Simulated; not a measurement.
# Single-point calculation of BCl2F (charge +1)

The run: single-point calculation of BCl2F, charge +1, multiplicity 2. Method and program: CCSDTQ/STO-3G, UHF.

The run did not end well. The geometry is that of the parent species in another charge or spin state. The geometry comes from this level: PBE0-D4/def2-TZVP.

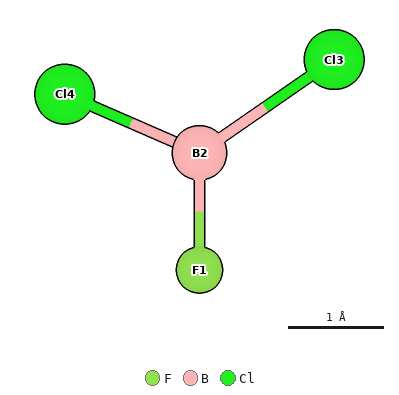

*The structure (ball-and-stick view, seen at a tilt; atoms are numbered from 1 in the order of the input).*

Bond lengths as drawn: B–Cl 1.74 Å and B–F 1.31 Å.

**Input file**
```yaml
basis:
  gaussian: {orbitals: STO-3G}
crystal:
  periodic: [false, false, false]
  atoms:
    - {symbol: F, position_ang: [0.114370, -1.165320, -0.781190]}
    - {symbol: B, position_ang: [0.007910, -0.080610, -0.054040]}
    - {symbol: Cl, position_ang: [-1.549540, 0.373780, 0.571420]}
    - {symbol: Cl, position_ang: [1.427260, 0.872140, 0.263810]}
total_charge: 1
magnetization: {spin_polarized: true, initial_magnetization: 1}
correlation: {method: ccsdtq, frozen_orbitals: {B: 1, Cl: 5, F: 1}}
accuracy: high
scf: {omitted_lower_state_checks: [cluster_reference, increment]}
```

Run on 1 thread of Arm Neoverse V1, 24 GiB of memory available, shared host.

Launch command:
```bash
dft run input.yaml --threads 1 --pin off --max-ram 3480MiB --events-out events.jsonl --progress --plain --runs-dir runs
```

**Output**
```
Functional definition: HF
  name "HF"
  exchange = exact_x
  correlation = 0
these checks for a lower state are left out or cut short: cluster_reference, increment
522 factors; integrals over basis functions are off by at most 3.1e-8 eV
mean field evaluation 1: about -28059.5083 eV, gradient 2.2e1 eV
mean field evaluation 2: about -28059.5648 eV, gradient 2.2e1 eV
mean field evaluation 4: about -28063.2224 eV, gradient 1.3e0 eV
mean field evaluation 8: about -28063.2842 eV, gradient 5.2e-2 eV
mean field evaluation 16: about -28063.2804 eV, gradient 3.6e-3 eV
mean field evaluation 32: about -28063.4872 eV, gradient 1.8e-2 eV
mean field evaluation 64: about -28063.0295 eV, gradient 1.7e-2 eV
mean field evaluation 96: about -28062.3555 eV, gradient 1.8e-4 eV
mean field evaluation 128: about -28063.4584 eV, gradient 4.8e-1 eV
mean field evaluation 160: about -28063.1724 eV, gradient 2.3e-4 eV
mean field -28063.48722531 eV, -1031.3141334152 hartree, gradient 2.1e-8 eV, S^2 0.752649; 16 other end points of the search recorded, 0 dependent functions left out
12 core orbitals not correlated: weight in the atoms' cores, before any rotation towards them, 1.000 or more for the frozen orbitals, at most 0.000 for the correlated occupied ones
reference -28063.48722531 eV, -1031.3141334152 hartree; 12, 11 occupied and 4, 5 virtual orbitals, 522 factors
second order -2.36679394 eV of doubles, -0.00000000 eV of singles
```

**What the run reported**

- outcome: stopped at the time limit
- wall time: 2.4 min
- peak memory: 0.88 GiB

**Diagnosis**

The run was cut off by its time limit, so the output is incomplete.
